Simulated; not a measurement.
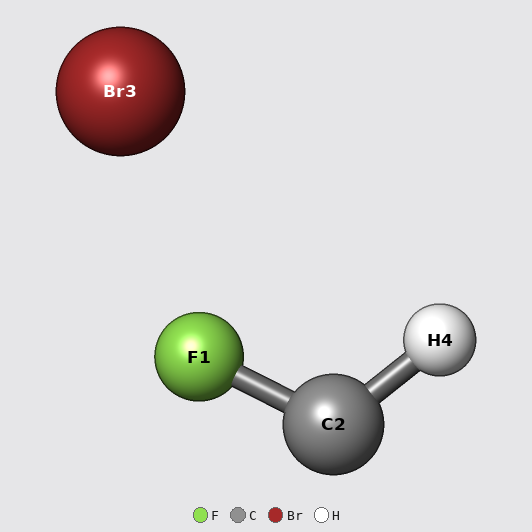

Numbered structure. The species has charge +1 and is a spin singlet. The computed structure is the end point of a PBE0-D4/def2-TZVP optimisation. No frequency run is at hand to confirm it as a minimum.

Q: What is the geometry at C2?

A: C2 has 2 neighbours (F1 at 1.25, H4 at 1.12 Å); the arrangement is bent.

Cost: the PBE0-D4/def2-TZVP run behind this (4 atoms in its input) took 45 s of wall time on 2 threads of AMD EPYC 7571. The host was shared with other jobs. The program was a development build.
